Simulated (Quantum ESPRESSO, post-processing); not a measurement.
# 1T-PtSe2, 1 layer, stepped through the share of short-range exact exchange, part 2 of 2

Wanted: a table for 1T-PtSe2, 1 layer against the share of short-range exact exchange, and what can be fitted to it.

Quantum ESPRESSO 7.5; plane-wave DFT, PBE, SG15 norm-conserving pseudopotentials.

So far. Step 2 (Relaxing cell and ions of the reference):  The last row is no step: it is a fresh SCF in the final cell with a new plane-wave basis, +0 meV from the row before.

### Step 3. Ground state, 0

The self-consistent run of this member.

Level of this step: plane-wave DFT, PBE, SG15 norm-conserving pseudopotentials (Quantum ESPRESSO 7.5).

m0.scf.in

```
&control
  prefix = 'm0.scf'
  outdir = './out'
  pseudo_dir = './pseudo'
  calculation = 'scf'
  tprnfor = .true.
/
&system
  ibrav = 0
  nat = 3
  ntyp = 2
  ecutwfc = 60
  ecutrho = 240
  occupations = 'fixed'
  nbnd = 18
/
&electrons
  conv_thr = 1e-08
  mixing_beta = 0.6
  electron_maxstep = 120
/
ATOMIC_SPECIES
  Se  78.9710  Se_ONCV_PBE-1.2.upf
  Pt  195.0840  Pt_ONCV_PBE-1.2.upf
CELL_PARAMETERS angstrom
  3.74554525400000 0.00000000000000 0.00000000000000
  -1.87277262700000 3.24373734100000 0.00000000000000
  0.00000000000000 0.00000000000000 17.26771779500000
ATOMIC_POSITIONS crystal
  Se  0.666666666700 0.333333333300 0.424236160700
  Pt  0.000000000000 0.000000000000 0.500000000000
  Se  0.333333333300 0.666666666700 0.575763839300
K_POINTS automatic
  9 9 1 0 0 0
```

Command:

```
> OMP_NUM_THREADS=1 mpirun -n 4 pw.x -nk 4 -in m0.scf.in > m0.scf.out
```

Log:

```text
[banner, memory and clock lines left out]
Program PWSCF v.7.5 starts
[citation notice left out]

[...]
Message from routine setup:
[...]
bravais-lattice index     =            0
     lattice parameter (alat)  =       7.0781  a.u.
     unit-cell volume          =    1415.7686 (a.u.)^3
     number of atoms/cell      =            3
     number of atomic types    =            2
     number of electrons       =        30.00
     number of Kohn-Sham states=           18
     kinetic-energy cutoff     =      60.0000  Ry
     charge density cutoff     =     240.0000  Ry
     scf convergence threshold =      1.0E-08
     mixing beta               =       0.6000
     number of iterations used =            8  plain     mixing
     Exchange-correlation= PBE
                           (   1   4   3   4   0   0   0)

[...]
PseudoPot. # 1 for Se read from file:
     ./pseudo/Se_ONCV_PBE-1.2.upf
     Pseudo is Norm-conserving, Zval =  6.0
     Generated using ONCVPSP code by D. R. Hamann
     Using radial grid of  602 points,  6 beta functions with:
                l(1) =   0
                l(2) =   0
                l(3) =   1
                l(4) =   1
                l(5) =   2
                l(6) =   2

     PseudoPot. # 2 for Pt read from file:
     ./pseudo/Pt_ONCV_PBE-1.2.upf
     Pseudo is Norm-conserving, Zval = 18.0
     Generated using ONCVPSP code by D. R. Hamann
     Using radial grid of  602 points,  8 beta functions with:
                l(1) =   0
                l(2) =   0
                l(3) =   1
                l(4) =   1
                l(5) =   2
                l(6) =   2
                l(7) =   3
                l(8) =   3

     atomic species   valence    mass     pseudopotential
     Se                6.00    78.97100     Se( 1.00)
     Pt               18.00   195.08400     Pt( 1.00)

     12 Sym. Ops., with inversion, found

[...]
number of k points=    12
[...]
Dense  grid:    88955 G-vectors     FFT dimensions: (  36,  36, 162)

     Initial potential from superposition of free atoms

     starting charge      29.9372, renormalised to      30.0000

     negative rho (up, down):  1.524E-04 0.000E+00
     Starting wfcs are random

     per-process dynamical memory:    69.1 Mb

     Self-consistent Calculation

     iteration #  1     ecut=    60.00 Ry     beta= 0.60
     Davidson diagonalization with overlap
     ethr =  1.00E-02,  avg # of iterations = 12.9

     Threshold (ethr) on eigenvalues was too large:
     Diagonalizing with lowered threshold

     Davidson diagonalization with overlap
     ethr =  1.15E-04,  avg # of iterations =  4.0

     negative rho (up, down):  7.643E-06 0.000E+00

     total energy              =    -280.52355137 Ry
     estimated scf accuracy    <       0.03129146 Ry

     iteration #  2     ecut=    60.00 Ry     beta= 0.60
[...]
negative rho (up, down):  3.519E-07 0.000E+00

[...]
total energy              =    -280.52417382 Ry
     estimated scf accuracy    <       0.00445993 Ry

     iteration #  3     ecut=    60.00 Ry     beta= 0.60
[...]
negative rho (up, down):  5.447E-08 0.000E+00

[...]
total energy              =    -280.52380162 Ry
     estimated scf accuracy    <       0.00426704 Ry

     iteration #  4     ecut=    60.00 Ry     beta= 0.60
[...]
total energy              =    -280.52467135 Ry
     estimated scf accuracy    <       0.00030288 Ry

     iteration #  5     ecut=    60.00 Ry     beta= 0.60
[...]
total energy              =    -280.52471318 Ry
     estimated scf accuracy    <       0.00000558 Ry

     iteration #  6     ecut=    60.00 Ry     beta= 0.60
[...]
total energy              =    -280.52471522 Ry
     estimated scf accuracy    <       0.00000082 Ry

     iteration #  7     ecut=    60.00 Ry     beta= 0.60
[...]
total energy              =    -280.52471544 Ry
     estimated scf accuracy    <       0.00000008 Ry

     iteration #  8     ecut=    60.00 Ry     beta= 0.60
[...]
End of self-consistent calculation

          k = 0.0000 0.0000 0.0000 ( 11079 PWs)   bands (ev):

   -99.6353 -53.7591 -53.7591 -53.6883 -15.0035 -13.2324  -6.0879  -6.0879
    -6.0606  -3.8524  -3.8524  -2.2712  -1.6391  -1.0861  -1.0861   1.8779
     1.8779   3.4271

          k = 0.0000 0.1283 0.0000 ( 11109 PWs)   bands (ev):

   -99.6353 -53.7604 -53.7594 -53.6881 -14.8753 -13.2429  -6.1043  -6.0096
    -5.9338  -4.0453  -3.9440  -2.6847  -1.4240  -1.1498  -1.0921   1.1153
     1.6995   3.8582

[...]
highest occupied, lowest unoccupied level (ev):    -1.0861    0.3058

!    total energy              =    -280.52471545 Ry
     estimated scf accuracy    <          1.2E-09 Ry

     The total energy is the sum of the following terms:
     one-electron contribution =   -1038.86653427 Ry
     hartree contribution      =     516.12410127 Ry
     xc contribution           =     -31.42477452 Ry
     ewald contribution        =     273.64249206 Ry

     convergence has been achieved in   8 iterations

     Forces acting on atoms (cartesian axes, Ry/au):

     atom    1 type  1   force =     0.00000000    0.00000000   -0.00105695
     atom    2 type  2   force =    -0.00000000    0.00000000    0.00000000
     atom    3 type  1   force =     0.00000000    0.00000000    0.00105695

     Total force =     0.001495     Total SCF correction =     0.000032

[...]
```

Run time: 14 s. Hardware: 4 MPI ranks of Arm Neoverse V1, shared host; peak memory 0.46 GiB; 54 s of CPU time.

Numbers from this step:

```
free energy                          : -3816.7332 eV
valence top, on the run's zero       : -1.086 eV
conduction bottom, on the run's zero : 0.3058 eV
gap by band count                    : 1.392 eV
```

### Step 4. Electrostatic potential, 0

plot_num = 11 writes the bare and Hartree potential, from which vacuum levels or, in a crystal, the mean potential are read.

m0.pot.in

```
&inputpp
  prefix = 'm0.scf'
  outdir = './out'
  filplot = 'm0.pot.dat'
  plot_num = 11
/
```

Command:

```
> OMP_NUM_THREADS=1 mpirun -n 4 pp.x -in m0.pot.in > m0.pot.out
```

Log:

```text
[banner, memory and clock lines left out]
Program POST-PROC v.7.5 starts

          URL

     ./out/m0.scf.save/

     IMPORTANT: XC functional enforced from input :
     Exchange-correlation= PBE
                           (   1   4   3   4   0   0   0)
     Any further DFT definition will be discarded
     Please, verify this is what you really want

     Calling punch_plot, plot_num =  11
     Writing data to file  m0.pot.dat
     Message from routine chdens:
     namelist plot not found or invalid, exiting
```

Run time: 0.76 s. Hardware: 4 MPI ranks; peak memory 0.09 GiB; 2.7 s of CPU time.

This step gave:

```
potential in the middle of the vacuum, over the valence top : 5.724 eV
```

Electrostatic potential energy of an electron; zero at the highest filled level of the SCF mesh. Table of potential energy, planar mean by z:

```tsv
z (Å)	potential energy, planar mean (eV)
0	5.72
1	5.72
2	5.72
3	5.72
4	5.72
5	5.67
6	4.84
7	-7.86
8	-7.70
9	-13.8
10	-12.7
11	3.80
12	5.61
13	5.72
14	5.72
15	5.72
16	5.72
17	5.72
```

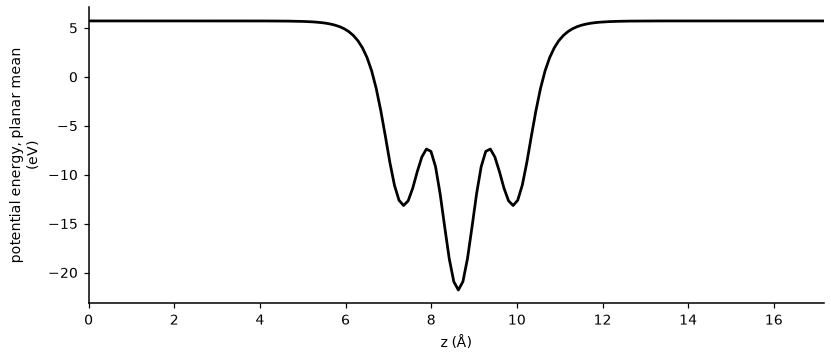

Potential energy, planar mean, plotted against z.

### Step 5. Ground state, 0.1

Level of this step: plane-wave DFT, screened hybrid with 0.1 exact exchange, SG15 norm-conserving pseudopotentials (Quantum ESPRESSO 7.5). input_dft overrides the functional of the files.

m1.scf.in is the input of step 3 with these lines changed:

```diff
@@ -1,3 +1,3 @@
 &control
-  prefix = 'm0.scf'
+  prefix = 'm1.scf'
   outdir = './out'
@@ -15,2 +15,8 @@
   nbnd = 18
+  input_dft = 'hse'
+  exx_fraction = 0.1
+  nqx1 = 3
+  nqx2 = 3
+  nqx3 = 1
+  ecutfock = 60
 /
```

Command:

```
> OMP_NUM_THREADS=1 mpirun -n 4 pw.x -nk 4 -in m1.scf.in > m1.scf.out
```

Log:

```text
[banner, memory and clock lines left out]
Program PWSCF v.7.5 starts
[...]
Message from routine setup:
[...]
number of electrons       =        30.00
     number of Kohn-Sham states=           18
     kinetic-energy cutoff     =      60.0000  Ry
     charge density cutoff     =     240.0000  Ry
[...]
number of k points=    12
[...]
Dense  grid:    88955 G-vectors     FFT dimensions: (  36,  36, 162)
[...]
negative rho (up, down):  1.524E-04 0.000E+00
     Starting wfcs are random
[...]
negative rho (up, down):  7.643E-06 0.000E+00
[...]
estimated scf accuracy    <       0.03129146 Ry
[...]
negative rho (up, down):  3.519E-07 0.000E+00
[...]
estimated scf accuracy    <       0.00445993 Ry
[...]
negative rho (up, down):  5.447E-08 0.000E+00
[...]
estimated scf accuracy    <       0.00426704 Ry
[...]
estimated scf accuracy    <       0.00030288 Ry
[...]
estimated scf accuracy    <       0.00000558 Ry
[...]
estimated scf accuracy    <       0.00000082 Ry
[...]
estimated scf accuracy    <       0.00000008 Ry
[...]
highest occupied, lowest unoccupied level (ev):    -1.0861    0.3058
!    total energy              =    -280.52471545 Ry
     estimated scf accuracy    <          1.2E-09 Ry
     convergence has been achieved in   8 iterations
[...]
estimated scf accuracy    <       0.00011871 Ry
[...]
estimated scf accuracy    <       0.00008222 Ry
[...]
estimated scf accuracy    <       0.00003694 Ry
[...]
estimated scf accuracy    <       0.00000020 Ry
[...]
estimated scf accuracy    <       0.00000004 Ry
[...]
highest occupied, lowest unoccupied level (ev):    -1.2702    0.3603
!    total energy              =    -280.49262990 Ry
     estimated scf accuracy    <          1.4E-09 Ry
     convergence has been achieved in   6 iterations
[...]
estimated scf accuracy    <       0.00000218 Ry
[...]
estimated scf accuracy    <       0.00000523 Ry
[...]
estimated scf accuracy    <       0.00000009 Ry
[...]
highest occupied, lowest unoccupied level (ev):    -1.2720    0.3654
!    total energy              =    -280.49269266 Ry
     estimated scf accuracy    <          3.1E-09 Ry
     convergence has been achieved in   4 iterations
[...]
highest occupied, lowest unoccupied level (ev):    -1.2722    0.3657
!    total energy              =    -280.49269321 Ry
     estimated scf accuracy    <          9.9E-09 Ry
     convergence has been achieved in   1 iterations
[...]
!!   total energy              =    -280.49269321 Ry
[...]
Total force =     0.007733     Total SCF correction =     0.000090
[...]
```

Run time: 60 s. Hardware: 4 MPI ranks; peak memory 3.3 GiB; 4 min of CPU time.

This step gave:

| Property | Result |
| --- | --- |
| free energy | -3816.2975 eV |
| valence top, on the run's zero | -1.272 eV |
| conduction bottom, on the run's zero | 0.3657 eV |
| gap by band count | 1.638 eV |

### Step 6. Ground state, 0.3

Level of this step: plane-wave DFT, screened hybrid with 0.3 exact exchange, SG15 norm-conserving pseudopotentials (Quantum ESPRESSO 7.5). input_dft overrides the functional of the files.

m5.scf.in is the input of step 5 with these lines changed:

```diff
@@ -1,3 +1,3 @@
 &control
-  prefix = 'm1.scf'
+  prefix = 'm5.scf'
   outdir = './out'
@@ -16,3 +16,3 @@
   input_dft = 'hse'
-  exx_fraction = 0.1
+  exx_fraction = 0.3
   nqx1 = 3
```

Command:

```
> OMP_NUM_THREADS=1 mpirun -n 4 pw.x -nk 4 -in m5.scf.in > m5.scf.out
```

Log:

```text
[banner, memory and clock lines left out]
Program PWSCF v.7.5 starts
[...]
Message from routine setup:
[...]
number of electrons       =        30.00
     number of Kohn-Sham states=           18
     kinetic-energy cutoff     =      60.0000  Ry
     charge density cutoff     =     240.0000  Ry
[...]
number of k points=    12
[...]
Dense  grid:    88955 G-vectors     FFT dimensions: (  36,  36, 162)
[...]
negative rho (up, down):  1.524E-04 0.000E+00
     Starting wfcs are random
[...]
negative rho (up, down):  7.643E-06 0.000E+00
[...]
estimated scf accuracy    <       0.03129146 Ry
[...]
negative rho (up, down):  3.519E-07 0.000E+00
[...]
estimated scf accuracy    <       0.00445993 Ry
[...]
negative rho (up, down):  5.447E-08 0.000E+00
[...]
estimated scf accuracy    <       0.00426704 Ry
[...]
estimated scf accuracy    <       0.00030288 Ry
[...]
estimated scf accuracy    <       0.00000558 Ry
[...]
estimated scf accuracy    <       0.00000082 Ry
[...]
estimated scf accuracy    <       0.00000008 Ry
[...]
highest occupied, lowest unoccupied level (ev):    -1.0861    0.3058
!    total energy              =    -280.52471545 Ry
     estimated scf accuracy    <          1.2E-09 Ry
     convergence has been achieved in   8 iterations
[...]
estimated scf accuracy    <       0.00087371 Ry
[...]
estimated scf accuracy    <       0.00055745 Ry
[...]
estimated scf accuracy    <       0.00017275 Ry
[...]
estimated scf accuracy    <       0.00000087 Ry
[...]
estimated scf accuracy    <       0.00000007 Ry
[...]
highest occupied, lowest unoccupied level (ev):    -1.6391    0.4695
!    total energy              =    -280.43249177 Ry
     estimated scf accuracy    <          7.2E-09 Ry
     convergence has been achieved in   6 iterations
[...]
estimated scf accuracy    <       0.00008536 Ry
[...]
estimated scf accuracy    <       0.00014928 Ry
[...]
estimated scf accuracy    <       0.00000300 Ry
[...]
estimated scf accuracy    <       0.00000006 Ry
[...]
highest occupied, lowest unoccupied level (ev):    -1.6525    0.5077
!    total energy              =    -280.43384428 Ry
     estimated scf accuracy    <          1.1E-09 Ry
     convergence has been achieved in   5 iterations
[...]
estimated scf accuracy    <       0.00000689 Ry
[...]
estimated scf accuracy    <       0.00001257 Ry
[...]
estimated scf accuracy    <       0.00000020 Ry
[...]
highest occupied, lowest unoccupied level (ev):    -1.6559    0.5156
!    total energy              =    -280.43391728 Ry
     estimated scf accuracy    <          5.4E-09 Ry
     convergence has been achieved in   4 iterations
[...]
estimated scf accuracy    <       0.00000035 Ry
[...]
estimated scf accuracy    <       0.00000054 Ry
[...]
estimated scf accuracy    <       0.00000002 Ry
[...]
highest occupied, lowest unoccupied level (ev):    -1.6566    0.5175
!    total energy              =    -280.43392188 Ry
     estimated scf accuracy    <          3.3E-10 Ry
     convergence has been achieved in   4 iterations
[...]
estimated scf accuracy    <       0.00000002 Ry
[...]
estimated scf accuracy    <       0.00000003 Ry
[...]
highest occupied, lowest unoccupied level (ev):    -1.6567    0.5180
!    total energy              =    -280.43392218 Ry
     estimated scf accuracy    <          1.2E-09 Ry
     convergence has been achieved in   3 iterations
[...]
highest occupied, lowest unoccupied level (ev):    -1.6569    0.5179
!    total energy              =    -280.43392219 Ry
     estimated scf accuracy    <          2.9E-09 Ry
     convergence has been achieved in   1 iterations
[...]
!!   total energy              =    -280.43392220 Ry
[...]
Total force =     0.025792     Total SCF correction =     0.000103
[...]
```

The job ended after 99 s (4 MPI ranks; peak memory 3.3 GiB).

Numbers from this step:

```
free energy                          : -3815.4979 eV
valence top, on the run's zero       : -1.657 eV
conduction bottom, on the run's zero : 0.5179 eV
gap by band count                    : 2.175 eV
```

### Step 7. SCF with pw.x, 0.4

Level of this step: plane-wave DFT, screened hybrid with 0.4 exact exchange, SG15 norm-conserving pseudopotentials (Quantum ESPRESSO 7.5). input_dft overrides the functional of the files.

m6.scf.in is the input of step 6 with these lines changed:

```diff
@@ -1,3 +1,3 @@
 &control
-  prefix = 'm5.scf'
+  prefix = 'm6.scf'
   outdir = './out'
@@ -16,3 +16,3 @@
   input_dft = 'hse'
-  exx_fraction = 0.3
+  exx_fraction = 0.4
   nqx1 = 3
```

Command:

```
> OMP_NUM_THREADS=1 mpirun -n 4 pw.x -nk 4 -in m6.scf.in > m6.scf.out
```

Log:

```text
[banner, memory and clock lines left out]
Program PWSCF v.7.5 starts
[...]
Message from routine setup:
[...]
number of electrons       =        30.00
     number of Kohn-Sham states=           18
     kinetic-energy cutoff     =      60.0000  Ry
     charge density cutoff     =     240.0000  Ry
[...]
number of k points=    12
[...]
Dense  grid:    88955 G-vectors     FFT dimensions: (  36,  36, 162)
[...]
negative rho (up, down):  1.524E-04 0.000E+00
     Starting wfcs are random
[...]
negative rho (up, down):  7.643E-06 0.000E+00
[...]
estimated scf accuracy    <       0.03129146 Ry
[...]
negative rho (up, down):  3.519E-07 0.000E+00
[...]
estimated scf accuracy    <       0.00445993 Ry
[...]
negative rho (up, down):  5.447E-08 0.000E+00
[...]
estimated scf accuracy    <       0.00426704 Ry
[...]
estimated scf accuracy    <       0.00030288 Ry
[...]
estimated scf accuracy    <       0.00000558 Ry
[...]
estimated scf accuracy    <       0.00000082 Ry
[...]
estimated scf accuracy    <       0.00000008 Ry
[...]
highest occupied, lowest unoccupied level (ev):    -1.0861    0.3058
!    total energy              =    -280.52471545 Ry
     estimated scf accuracy    <          1.2E-09 Ry
     convergence has been achieved in   8 iterations
[...]
estimated scf accuracy    <       0.00141797 Ry
[...]
estimated scf accuracy    <       0.00084243 Ry
[...]
estimated scf accuracy    <       0.00023205 Ry
[...]
estimated scf accuracy    <       0.00000116 Ry
[...]
estimated scf accuracy    <       0.00000007 Ry
[...]
highest occupied, lowest unoccupied level (ev):    -1.8237    0.5240
!    total energy              =    -280.40395896 Ry
     estimated scf accuracy    <          7.7E-09 Ry
     convergence has been achieved in   6 iterations
[...]
estimated scf accuracy    <       0.00020015 Ry
[...]
estimated scf accuracy    <       0.00030557 Ry
[...]
estimated scf accuracy    <       0.00000629 Ry
[...]
estimated scf accuracy    <       0.00000011 Ry
[...]
highest occupied, lowest unoccupied level (ev):    -1.8460    0.5871
!    total energy              =    -280.40684096 Ry
     estimated scf accuracy    <          2.1E-09 Ry
     convergence has been achieved in   5 iterations
[...]
estimated scf accuracy    <       0.00002499 Ry
[...]
estimated scf accuracy    <       0.00004010 Ry
[...]
estimated scf accuracy    <       0.00000061 Ry
[...]
estimated scf accuracy    <       0.00000001 Ry
[...]
highest occupied, lowest unoccupied level (ev):    -1.8527    0.6031
!    total energy              =    -280.40707580 Ry
     estimated scf accuracy    <          3.0E-10 Ry
     convergence has been achieved in   5 iterations
[...]
estimated scf accuracy    <       0.00000280 Ry
[...]
estimated scf accuracy    <       0.00000452 Ry
[...]
estimated scf accuracy    <       0.00000006 Ry
[...]
highest occupied, lowest unoccupied level (ev):    -1.8547    0.6075
!    total energy              =    -280.40709812 Ry
     estimated scf accuracy    <          1.8E-09 Ry
     convergence has been achieved in   4 iterations
[...]
estimated scf accuracy    <       0.00000024 Ry
[...]
estimated scf accuracy    <       0.00000037 Ry
[...]
highest occupied, lowest unoccupied level (ev):    -1.8551    0.6091
!    total energy              =    -280.40710032 Ry
     estimated scf accuracy    <          6.8E-09 Ry
     convergence has been achieved in   3 iterations
[...]
highest occupied, lowest unoccupied level (ev):    -1.8555    0.6091
!    total energy              =    -280.40710054 Ry
     estimated scf accuracy    <          8.5E-09 Ry
     convergence has been achieved in   1 iterations
[...]
highest occupied, lowest unoccupied level (ev):    -1.8552    0.6097
!    total energy              =    -280.40710056 Ry
     estimated scf accuracy    <          9.3E-09 Ry
     convergence has been achieved in   1 iterations
[...]
!!   total energy              =    -280.40710056 Ry
[...]
Total force =     0.034686     Total SCF correction =     0.000217
[...]
```

Run time: 1.8 min. Hardware: 4 MPI ranks; peak memory 3.3 GiB.

Numbers from this step:

* free energy: -3815.1330 eV
* valence top, on the run's zero: -1.855 eV
* conduction bottom, on the run's zero: 0.6097 eV
* gap by band count: 2.465 eV

### Step 8. The series side by side

The series in one table:

```tsv
the share of short-range exact exchange (0.25 is HSE06, 0 is PBE)	gap on the mesh (eV)	vacuum level over the valence top (eV)
0	1.392	5.724
0.1	1.638	5.912
0.15	1.767	6.007
0.2	1.899	6.104
0.25	2.035	6.202
0.3	2.175	6.301
0.4	2.465	6.503
```

### Step 9. By hand

A line through all members has gap = 1.373 + 2.683 α eV and misses single members by up to 0.018 eV; a gap of 1.89 eV, 0.5 above the first member's, would need α = (1.89 − 1.373)/2.683 = 0.19.

### Step 10. Outcome

| Item | Value |
| --- | --- |
| gap at a share of 0.25 (HSE06) | 2.04 eV |
| gap on the mesh, at 0 and at 0.4 | 1.39, 2.46 eV |
| vacuum level over the valence top, at 0 and at 0.4 | 5.72, 6.50 eV |

In words: The series holds 7 members; gap at a share of 0.25 (HSE06): 2.04 eV. From 0 to 0.4 the gap on the mesh rises from 1.39 to 2.46 eV. From 0 to 0.4 the vacuum level over the valence top rises from 5.72 to 6.50 eV. The valence top sinks by 1.95 eV and the gap opens by 2.68 eV per unit share, so the valence top carries 73 % of the opening. Gaps are those of the mesh; no spin-orbit coupling; the q mesh was not tested; the geometry stays that of PBE.

[Logs are printed without paths, hosts, clocks, repeated set-up lines and the standing remarks that a program may print on its own settings, such as how far it seeks lower states.]

[Hosts, paths, dates, database ids (printed as entryN), source tags and the programs' standing remarks are cut or masked in the printed files.]

[Maps of the electrostatic potential energy from the unnamed code leave out the sawtooth potential of an applied field or a dipole correction, so their vacuum need not be flat; planar profiles and work functions include it.]
